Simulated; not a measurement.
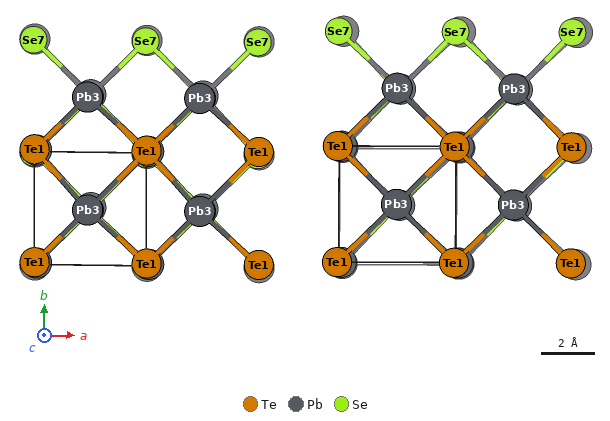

Two geometries of solid TePb$_{4}$Se$_{3}$ (a generated structure, set up in P1) (coarse preliminary run), drawn at one scale. One is the start of a relaxation, the other its converged end. Style: ball-and-stick. Shown: the cell of the calculation, reduced to other axes, repeated 2 × 2 × 1 with one cell outlined, along the c axis. Lengths and directions refer to the drawn axes.

Level of theory: DFT PBE, scalar-relativistic, plane waves, PAW. Settings: plane-wave cutoff 420 eV; k-point mesh 6 × 6 × 2; occupations gaussian; smearing width 0.2 eV; no spin polarisation; cell and atoms relaxed; force threshold 0.025 eV/Å; at most 60 steps.

Q: Which one is relaxed?

A: The right one is the relaxed one. The largest move relative to the cell is that of the Te atom, 0.20 Å along [−1 −2 1]. Largest moves by element: Te 0.20 Å, Pb 0.17 Å, Se 0.16 Å. The drawn cell changes as follows: a 4.307 → 4.489 Å (+4.2 %), b 4.337 → 4.459 Å (+2.8 %), c 12.846 → 12.709 Å (−1.1 %), α 90.9° → 90.1°, β 90.3° → 90.5°, γ 90.7° → 89.9°; the volume changes by +6.0 %. Near-neighbour distances that change, for instance: Pb–Te 2.858 → 3.193 Å, Pb–Te 3.070 → 3.367 Å, Pb–Se 3.270 → 2.985 Å, Pb–Se 3.066 → 3.303 Å. Among the angles between lasting bonds that change: Pb–Te–Pb 88.2° → 96.0°, Te–Pb–Te 179.2° → 172.0°, Pb–Te–Pb 179.2° → 172.0°. The space group stays P1 (No. 1). After 4 accepted moves (6 points after the start) the energy has fallen by 56.8 meV per atom. Largest force component: 0.7 eV/Å at the start, 0.0041 eV/Å at the end. The pressure goes from 3.27 to 0.01 GPa. The line search rejected the trial step at point 3 of the run. At 1 point the geometry stayed and the basis and grid were re-selected for the new cell (energy shift of 0.2 meV per atom at most each time).

The PBE cell relaxation behind this (8 atoms in its input) needed 73 s of wall time on 4 threads of Intel Xeon 6975P-C (Granite Rapids), with a peak memory of 1.1 GiB. Launch command: `dft run input.yaml --threads 4 --pin off --max-ram 8192MiB --backend cpu --events-out ev --progress --plain --runs-dir out`. The host was shared with other jobs. The program was a development build.
